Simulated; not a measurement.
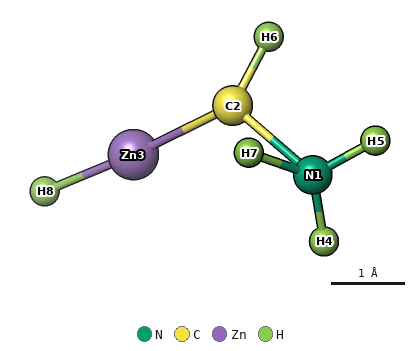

**Figure 1.** The structure as given in the input (ball-and-stick view, seen at a tilt; atoms are numbered from 1 in the order of the input). Sticks mark near contacts. Bond lengths as drawn: C–H 1.09 Å, C–N 1.61 Å, C–Zn 1.89 Å, H–N 1.01 to 1.10 Å and H–Zn 1.55 Å.

CH5NZn: molecular dynamics (part 1 of 3)

- system: CH5NZn
- method: RKS BHLYP-D4/def2-SVP

It belongs to a series of runs on one base structure; here: dynamics from the highest image of the converged band. Figures and captions count atoms from 1; the log counts them from 0 in places.

## Input
```yaml
crystal:
  periodic: [false, false, false]
  atoms:
    - { symbol: "N", position_ang: [-0.052584, 0.819811, -0.927575] }
    - { symbol: C, position_ang: [0.260304, 0.204688, 0.522735] }
    - { symbol: Zn, position_ang: [-0.069696, -1.611523, 0.941775] }
    - { symbol: H, position_ang: [-0.695049, 0.325143, -1.52994] }
    - { symbol: H, position_ang: [-0.213296, 1.814507, -0.921812] }
    - { symbol: H, position_ang: [0.07026, 0.998557, 1.243299] }
    - { symbol: H, position_ang: [0.977436, 0.506954, -0.687915] }
    - { symbol: H, position_ang: [-0.185175, -3.115237, 1.303533] }
basis:
  gaussian: { orbitals: def2-SVP }
hamiltonian:
  xc: { name: BHLYP }
  dispersion: d4
md:
  timestep: 0.5
  n_steps: 200
  ensemble: nve
  temperature: 300.0
  initial_velocities: maxwell_boltzmann
  seed: 12218
```

Run as:
```bash
dft run input.yaml --threads 2 --pin off --max-ram 3072MiB --backend cpu --events-out ev --progress --plain --runs-dir out
```

## The program's output
```
Engine: dft, x86_64-unknown-linux-gnu
Functional definition: BHLYP
  parameter a = 0.5
  exchange = (1 - a)*b88_x + a*exact_x
  correlation = lyp_c
917 factors; integrals over basis functions are off by at most 4.6e-4 eV
mean field evaluation 1: about -51007.2240 eV, gradient 4.5e1 eV
mean field evaluation 2: about -51006.2759 eV, gradient 4.9e1 eV
mean field evaluation 4: about -51011.8941 eV, gradient 1.8e0 eV
mean field evaluation 8: about -51012.0330 eV, gradient 1.6e-1 eV
mean field evaluation 16: about -51012.0331 eV, gradient 1.2e-4 eV
mean field -51012.03311200 eV, -1874.6576396681 hartree, gradient 3.0e-5 eV, S^2 0.000000; 0 other end points of the search recorded, 0 dependent functions left out
the calculation of the forces begins
reference -51012.03327596 eV, -1874.6576456935 hartree; 24, 24 occupied and 60, 60 virtual orbitals, 917 factors
md step     0: t =     0.00 fs  T =   300.0 K  F+E_penalty+E_count = -51012.16801722 eV  E_kin = 0.232668 eV  conserved = -51011.93534922 eV  (29 SCF iters)
these checks for a lower state are left out or cut short: starts, cluster_reference, orbital_swaps, neighbouring_geometries, increment
917 factors; integrals over basis functions are off by at most 4.3e-4 eV
mean field -51012.02204534 eV, -1874.6572329760 hartree, gradient 1.5e-5 eV, S^2 0.000000; 0 other end points of the search recorded, 0 dependent functions left out
the calculation of the forces begins
reference -51012.02220909 eV, -1874.6572389936 hartree; 24, 24 occupied and 60, 60 virtual orbitals, 917 factors
md step     1: t =     0.50 fs  T =   286.3 K  F+E_penalty+E_count = -51012.15711491 eV  E_kin = 0.222006 eV  conserved = -51011.93510922 eV  (33 SCF iters, 3 dispersion substeps)
[... from here on the SCF iterations and repeated set-up lines of each step are left out, up to the last step ...]
md step     2: t =     1.00 fs  T =   250.0 K  F+E_penalty+E_count = -51012.12838293 eV  E_kin = 0.193905 eV  conserved = -51011.93447804 eV  (33 SCF iters, 3 dispersion substeps)
md step     3: t =     1.50 fs  T =   203.6 K  F+E_penalty+E_count = -51012.09161883 eV  E_kin = 0.157905 eV  conserved = -51011.93371386 eV  (33 SCF iters, 3 dispersion substeps)
md step     4: t =     2.00 fs  T =   161.8 K  F+E_penalty+E_count = -51012.05863219 eV  E_kin = 0.125479 eV  conserved = -51011.93315297 eV  (35 SCF iters, 3 dispersion substeps)
md step     5: t =     2.50 fs  T =   135.6 K  F+E_penalty+E_count = -51012.03815602 eV  E_kin = 0.105159 eV  conserved = -51011.93299751 eV  (26 SCF iters, 3 dispersion substeps)
md step     6: t =     3.00 fs  T =   128.4 K  F+E_penalty+E_count = -51012.03277660 eV  E_kin = 0.099591 eV  conserved = -51011.93318512 eV  (27 SCF iters, 3 dispersion substeps)
md step     7: t =     3.50 fs  T =   137.0 K  F+E_penalty+E_count = -51012.03975688 eV  E_kin = 0.106275 eV  conserved = -51011.93348214 eV  (34 SCF iters, 3 dispersion substeps)
md step     8: t =     4.00 fs  T =   155.7 K  F+E_penalty+E_count = -51012.05445655 eV  E_kin = 0.120761 eV  conserved = -51011.93369535 eV  (34 SCF iters, 3 dispersion substeps)
md step     9: t =     4.50 fs  T =   179.9 K  F+E_penalty+E_count = -51012.07331999 eV  E_kin = 0.139530 eV  conserved = -51011.93379030 eV  (34 SCF iters, 3 dispersion substeps)
md step    10: t =     5.00 fs  T =   207.3 K  F+E_penalty+E_count = -51012.09461296 eV  E_kin = 0.160756 eV  conserved = -51011.93385647 eV  (34 SCF iters, 3 dispersion substeps)
md step    11: t =     5.50 fs  T =   236.3 K  F+E_penalty+E_count = -51012.11730188 eV  E_kin = 0.183303 eV  conserved = -51011.93399935 eV  (34 SCF iters, 3 dispersion substeps)
md step    12: t =     6.00 fs  T =   264.8 K  F+E_penalty+E_count = -51012.13963680 eV  E_kin = 0.205396 eV  conserved = -51011.93424054 eV  (33 SCF iters, 3 dispersion substeps)
md step    13: t =     6.50 fs  T =   289.5 K  F+E_penalty+E_count = -51012.15894538 eV  E_kin = 0.224486 eV  conserved = -51011.93445933 eV  (34 SCF iters, 3 dispersion substeps)
md step    14: t =     7.00 fs  T =   308.2 K  F+E_penalty+E_count = -51012.17346768 eV  E_kin = 0.239055 eV  conserved = -51011.93441316 eV  (34 SCF iters, 3 dispersion substeps)
md step    15: t =     7.50 fs  T =   324.7 K  F+E_penalty+E_count = -51012.18574213 eV  E_kin = 0.251827 eV  conserved = -51011.93391507 eV  (34 SCF iters, 3 dispersion substeps)
md step    16: t =     8.00 fs  T =   350.3 K  F+E_penalty+E_count = -51012.20478663 eV  E_kin = 0.271643 eV  conserved = -51011.93314412 eV  (34 SCF iters, 3 dispersion substeps)
md step    17: t =     8.50 fs  T =   399.8 K  F+E_penalty+E_count = -51012.24279193 eV  E_kin = 0.310039 eV  conserved = -51011.93275332 eV  (30 SCF iters, 3 dispersion substeps)
md step    18: t =     9.00 fs  T =   479.9 K  F+E_penalty+E_count = -51012.30555100 eV  E_kin = 0.372219 eV  conserved = -51011.93333241 eV  (35 SCF iters, 3 dispersion substeps)
md step    19: t =     9.50 fs  T =   580.1 K  F+E_penalty+E_count = -51012.38456817 eV  E_kin = 0.449929 eV  conserved = -51011.93463884 eV  (34 SCF iters, 3 dispersion substeps)
md step    20: t =    10.00 fs  T =   677.3 K  F+E_penalty+E_count = -51012.46101210 eV  E_kin = 0.525289 eV  conserved = -51011.93572287 eV  (35 SCF iters, 3 dispersion substeps)
md step    21: t =    10.50 fs  T =   752.2 K  F+E_penalty+E_count = -51012.51930104 eV  E_kin = 0.583376 eV  conserved = -51011.93592483 eV  (34 SCF iters, 3 dispersion substeps)
md step    22: t =    11.00 fs  T =   800.9 K  F+E_penalty+E_count = -51012.55661112 eV  E_kin = 0.621182 eV  conserved = -51011.93542907 eV  (35 SCF iters, 3 dispersion substeps)
md step    23: t =    11.50 fs  T =   832.5 K  F+E_penalty+E_count = -51012.58047969 eV  E_kin = 0.645631 eV  conserved = -51011.93484908 eV  (35 SCF iters, 3 dispersion substeps)
md step    24: t =    12.00 fs  T =   858.0 K  F+E_penalty+E_count = -51012.60001718 eV  E_kin = 0.665442 eV  conserved = -51011.93457500 eV  (36 SCF iters, 3 dispersion substeps)
md step    25: t =    12.50 fs  T =   883.8 K  F+E_penalty+E_count = -51012.61998889 eV  E_kin = 0.685402 eV  conserved = -51011.93458707 eV  (36 SCF iters, 3 dispersion substeps)
md step    26: t =    13.00 fs  T =   910.5 K  F+E_penalty+E_count = -51012.64079836 eV  E_kin = 0.706116 eV  conserved = -51011.93468247 eV  (36 SCF iters, 3 dispersion substeps)
md step    27: t =    13.50 fs  T =   936.9 K  F+E_penalty+E_count = -51012.66134807 eV  E_kin = 0.726627 eV  conserved = -51011.93472090 eV  (35 SCF iters, 3 dispersion substeps)
md step    28: t =    14.00 fs  T =   962.5 K  F+E_penalty+E_count = -51012.68115178 eV  E_kin = 0.746459 eV  conserved = -51011.93469320 eV  (35 SCF iters, 3 dispersion substeps)
md step    29: t =    14.50 fs  T =   987.5 K  F+E_penalty+E_count = -51012.70053677 eV  E_kin = 0.765872 eV  conserved = -51011.93466446 eV  (35 SCF iters, 3 dispersion substeps)
md step    30: t =    15.00 fs  T =  1012.2 K  F+E_penalty+E_count = -51012.71968863 eV  E_kin = 0.784989 eV  conserved = -51011.93469956 eV  (35 SCF iters, 3 dispersion substeps)
md step    31: t =    15.50 fs  T =  1035.2 K  F+E_penalty+E_count = -51012.73765147 eV  E_kin = 0.802829 eV  conserved = -51011.93482265 eV  (34 SCF iters, 3 dispersion substeps)
md step    32: t =    16.00 fs  T =  1053.3 K  F+E_penalty+E_count = -51012.75192957 eV  E_kin = 0.816917 eV  conserved = -51011.93501244 eV  (35 SCF iters, 3 dispersion substeps)
md step    33: t =    16.50 fs  T =  1061.9 K  F+E_penalty+E_count = -51012.75881035 eV  E_kin = 0.823595 eV  conserved = -51011.93521507 eV  (35 SCF iters, 3 dispersion substeps)
md step    34: t =    17.00 fs  T =  1055.8 K  F+E_penalty+E_count = -51012.75423343 eV  E_kin = 0.818870 eV  conserved = -51011.93536317 eV  (35 SCF iters, 3 dispersion substeps)
md step    35: t =    17.50 fs  T =  1030.9 K  F+E_penalty+E_count = -51012.73491914 eV  E_kin = 0.799525 eV  conserved = -51011.93539432 eV  (31 SCF iters, 3 dispersion substeps)
md step    36: t =    18.00 fs  T =   985.4 K  F+E_penalty+E_count = -51012.69946600 eV  E_kin = 0.764203 eV  conserved = -51011.93526261 eV  (35 SCF iters, 3 dispersion substeps)
md step    37: t =    18.50 fs  T =   920.9 K  F+E_penalty+E_count = -51012.64918215 eV  E_kin = 0.714232 eV  conserved = -51011.93494997 eV  (34 SCF iters, 3 dispersion substeps)
md step    38: t =    19.00 fs  T =   843.2 K  F+E_penalty+E_count = -51012.58841051 eV  E_kin = 0.653922 eV  conserved = -51011.93448861 eV  (34 SCF iters, 3 dispersion substeps)
md step    39: t =    19.50 fs  T =   760.7 K  F+E_penalty+E_count = -51012.52397941 eV  E_kin = 0.589989 eV  conserved = -51011.93399018 eV  (35 SCF iters, 3 dispersion substeps)
md step    40: t =    20.00 fs  T =   683.1 K  F+E_penalty+E_count = -51012.46339895 eV  E_kin = 0.529762 eV  conserved = -51011.93363683 eV  (35 SCF iters, 3 dispersion substeps)
md step    41: t =    20.50 fs  T =   616.9 K  F+E_penalty+E_count = -51012.41206163 eV  E_kin = 0.478476 eV  conserved = -51011.93358535 eV  (34 SCF iters, 3 dispersion substeps)
md step    42: t =    21.00 fs  T =   563.6 K  F+E_penalty+E_count = -51012.37092290 eV  E_kin = 0.437091 eV  conserved = -51011.93383152 eV  (35 SCF iters, 3 dispersion substeps)
md step    43: t =    21.50 fs  T =   518.8 K  F+E_penalty+E_count = -51012.33655823 eV  E_kin = 0.402373 eV  conserved = -51011.93418564 eV  (34 SCF iters, 3 dispersion substeps)
md step    44: t =    22.00 fs  T =   476.4 K  F+E_penalty+E_count = -51012.30391346 eV  E_kin = 0.369508 eV  conserved = -51011.93440557 eV  (34 SCF iters, 3 dispersion substeps)
md step    45: t =    22.50 fs  T =   432.6 K  F+E_penalty+E_count = -51012.26985300 eV  E_kin = 0.335493 eV  conserved = -51011.93435985 eV  (34 SCF iters, 3 dispersion substeps)
md step    46: t =    23.00 fs  T =   388.2 K  F+E_penalty+E_count = -51012.23517124 eV  E_kin = 0.301095 eV  conserved = -51011.93407579 eV  (35 SCF iters, 3 dispersion substeps)
md step    47: t =    23.50 fs  T =   348.9 K  F+E_penalty+E_count = -51012.20427673 eV  E_kin = 0.270598 eV  conserved = -51011.93367868 eV  (34 SCF iters, 3 dispersion substeps)
md step    48: t =    24.00 fs  T =   322.4 K  F+E_penalty+E_count = -51012.18335021 eV  E_kin = 0.250043 eV  conserved = -51011.93330755 eV  (35 SCF iters, 3 dispersion substeps)
md step    49: t =    24.50 fs  T =   316.1 K  F+E_penalty+E_count = -51012.17820022 eV  E_kin = 0.245134 eV  conserved = -51011.93306661 eV  (35 SCF iters, 3 dispersion substeps)
md step    50: t =    25.00 fs  T =   334.7 K  F+E_penalty+E_count = -51012.19259256 eV  E_kin = 0.259578 eV  conserved = -51011.93301417 eV  (35 SCF iters, 3 dispersion substeps)
md step    51: t =    25.50 fs  T =   379.2 K  F+E_penalty+E_count = -51012.22728265 eV  E_kin = 0.294113 eV  conserved = -51011.93316935 eV  (35 SCF iters, 3 dispersion substeps)
md step    52: t =    26.00 fs  T =   446.4 K  F+E_penalty+E_count = -51012.27970376 eV  E_kin = 0.346188 eV  conserved = -51011.93351610 eV  (33 SCF iters, 3 dispersion substeps)
md step    53: t =    26.50 fs  T =   529.0 K  F+E_penalty+E_count = -51012.34426271 eV  E_kin = 0.410264 eV  conserved = -51011.93399838 eV  (31 SCF iters, 3 dispersion substeps)
md step    54: t =    27.00 fs  T =   617.4 K  F+E_penalty+E_count = -51012.41331065 eV  E_kin = 0.478801 eV  conserved = -51011.93450968 eV  (33 SCF iters, 3 dispersion substeps)
md step    55: t =    27.50 fs  T =   701.5 K  F+E_penalty+E_count = -51012.47891833 eV  E_kin = 0.544027 eV  conserved = -51011.93489160 eV  (35 SCF iters, 3 dispersion substeps)
md step    56: t =    28.00 fs  T =   774.1 K  F+E_penalty+E_count = -51012.53537437 eV  E_kin = 0.600394 eV  conserved = -51011.93498074 eV  (35 SCF iters, 3 dispersion substeps)
md step    57: t =    28.50 fs  T =   834.1 K  F+E_penalty+E_count = -51012.58159270 eV  E_kin = 0.646867 eV  conserved = -51011.93472554 eV  (34 SCF iters, 3 dispersion substeps)
md step    58: t =    29.00 fs  T =   886.3 K  F+E_penalty+E_count = -51012.62165919 eV  E_kin = 0.687349 eV  conserved = -51011.93431030 eV  (35 SCF iters, 3 dispersion substeps)
md step    59: t =    29.50 fs  T =   938.4 K  F+E_penalty+E_count = -51012.66187676 eV  E_kin = 0.727770 eV  conserved = -51011.93410714 eV  (34 SCF iters, 3 dispersion substeps)
md step    60: t =    30.00 fs  T =   994.0 K  F+E_penalty+E_count = -51012.70527354 eV  E_kin = 0.770897 eV  conserved = -51011.93437623 eV  (34 SCF iters, 3 dispersion substeps)
md step    61: t =    30.50 fs  T =  1048.2 K  F+E_penalty+E_count = -51012.74791016 eV  E_kin = 0.812918 eV  conserved = -51011.93499230 eV  (35 SCF iters, 3 dispersion substeps)
md step    62: t =    31.00 fs  T =  1089.8 K  F+E_penalty+E_count = -51012.78073867 eV  E_kin = 0.845194 eV  conserved = -51011.93554501 eV  (36 SCF iters, 3 dispersion substeps)
md step    63: t =    31.50 fs  T =  1108.7 K  F+E_penalty+E_count = -51012.79556560 eV  E_kin = 0.859864 eV  conserved = -51011.93570170 eV  (36 SCF iters, 3 dispersion substeps)
md step    64: t =    32.00 fs  T =  1101.9 K  F+E_penalty+E_count = -51012.79002182 eV  E_kin = 0.854600 eV  conserved = -51011.93542220 eV  (36 SCF iters, 3 dispersion substeps)
md step    65: t =    32.50 fs  T =  1074.6 K  F+E_penalty+E_count = -51012.76833103 eV  E_kin = 0.833438 eV  conserved = -51011.93489269 eV  (36 SCF iters, 3 dispersion substeps)
md step    66: t =    33.00 fs  T =  1037.0 K  F+E_penalty+E_count = -51012.73863636 eV  E_kin = 0.804286 eV  conserved = -51011.93435066 eV  (36 SCF iters, 3 dispersion substeps)
md step    67: t =    33.50 fs  T =   999.8 K  F+E_penalty+E_count = -51012.70939877 eV  E_kin = 0.775434 eV  conserved = -51011.93396461 eV  (36 SCF iters, 3 dispersion substeps)
md step    68: t =    34.00 fs  T =   970.8 K  F+E_penalty+E_count = -51012.68672204 eV  E_kin = 0.752919 eV  conserved = -51011.93380307 eV  (36 SCF iters, 3 dispersion substeps)
md step    69: t =    34.50 fs  T =   953.3 K  F+E_penalty+E_count = -51012.67317215 eV  E_kin = 0.739316 eV  conserved = -51011.93385621 eV  (36 SCF iters, 3 dispersion substeps)
md step    70: t =    35.00 fs  T =   946.1 K  F+E_penalty+E_count = -51012.66783744 eV  E_kin = 0.733767 eV  conserved = -51011.93407072 eV  (34 SCF iters, 3 dispersion substeps)
md step    71: t =    35.50 fs  T =   944.8 K  F+E_penalty+E_count = -51012.66713435 eV  E_kin = 0.732759 eV  conserved = -51011.93437534 eV  (31 SCF iters, 3 dispersion substeps)
md step    72: t =    36.00 fs  T =   942.9 K  F+E_penalty+E_count = -51012.66595280 eV  E_kin = 0.731256 eV  conserved = -51011.93469652 eV  (35 SCF iters, 3 dispersion substeps)
md step    73: t =    36.50 fs  T =   933.4 K  F+E_penalty+E_count = -51012.65887145 eV  E_kin = 0.723903 eV  conserved = -51011.93496811 eV  (35 SCF iters, 3 dispersion substeps)
md step    74: t =    37.00 fs  T =   910.5 K  F+E_penalty+E_count = -51012.64125930 eV  E_kin = 0.706122 eV  conserved = -51011.93513707 eV  (35 SCF iters, 3 dispersion substeps)
md step    75: t =    37.50 fs  T =   870.3 K  F+E_penalty+E_count = -51012.61015138 eV  E_kin = 0.674986 eV  conserved = -51011.93516527 eV  (35 SCF iters, 3 dispersion substeps)
md step    76: t =    38.00 fs  T =   812.1 K  F+E_penalty+E_count = -51012.56486187 eV  E_kin = 0.629830 eV  conserved = -51011.93503232 eV  (35 SCF iters, 3 dispersion substeps)
md step    77: t =    38.50 fs  T =   738.2 K  F+E_penalty+E_count = -51012.50728662 eV  E_kin = 0.572537 eV  conserved = -51011.93474920 eV  (35 SCF iters, 3 dispersion substeps)
md step    78: t =    39.00 fs  T =   654.1 K  F+E_penalty+E_count = -51012.44170197 eV  E_kin = 0.507326 eV  conserved = -51011.93437642 eV  (35 SCF iters, 3 dispersion substeps)
md step    79: t =    39.50 fs  T =   567.1 K  F+E_penalty+E_count = -51012.37384717 eV  E_kin = 0.439840 eV  conserved = -51011.93400703 eV  (35 SCF iters, 3 dispersion substeps)
md step    80: t =    40.00 fs  T =   484.6 K  F+E_penalty+E_count = -51012.30952967 eV  E_kin = 0.375816 eV  conserved = -51011.93371365 eV  (35 SCF iters, 3 dispersion substeps)
md step    81: t =    40.50 fs  T =   412.6 K  F+E_penalty+E_count = -51012.25351317 eV  E_kin = 0.320009 eV  conserved = -51011.93350397 eV  (35 SCF iters, 3 dispersion substeps)
md step    82: t =    41.00 fs  T =   355.8 K  F+E_penalty+E_count = -51012.20930425 eV  E_kin = 0.275963 eV  conserved = -51011.93334099 eV  (35 SCF iters, 3 dispersion substeps)
md step    83: t =    41.50 fs  T =   317.7 K  F+E_penalty+E_count = -51012.17960910 eV  E_kin = 0.246412 eV  conserved = -51011.93319748 eV  (35 SCF iters, 3 dispersion substeps)
md step    84: t =    42.00 fs  T =   301.2 K  F+E_penalty+E_count = -51012.16670591 eV  E_kin = 0.233618 eV  conserved = -51011.93308760 eV  (35 SCF iters, 3 dispersion substeps)
md step    85: t =    42.50 fs  T =   308.4 K  F+E_penalty+E_count = -51012.17226479 eV  E_kin = 0.239212 eV  conserved = -51011.93305239 eV  (35 SCF iters, 3 dispersion substeps)
md step    86: t =    43.00 fs  T =   340.0 K  F+E_penalty+E_count = -51012.19677882 eV  E_kin = 0.263653 eV  conserved = -51011.93312550 eV  (35 SCF iters, 3 dispersion substeps)
md step    87: t =    43.50 fs  T =   394.3 K  F+E_penalty+E_count = -51012.23908089 eV  E_kin = 0.305771 eV  conserved = -51011.93330977 eV  (35 SCF iters, 3 dispersion substeps)
```

Run time: the BHLYP-D4/def2-SVP dynamics run behind this (8 atoms in its input) took 5 min (wall time) on 2 threads of Intel Xeon Platinum 8488C (Sapphire Rapids), with a peak memory of 0.19 GiB. The host was shared, so the time is rough. The program was a development build.
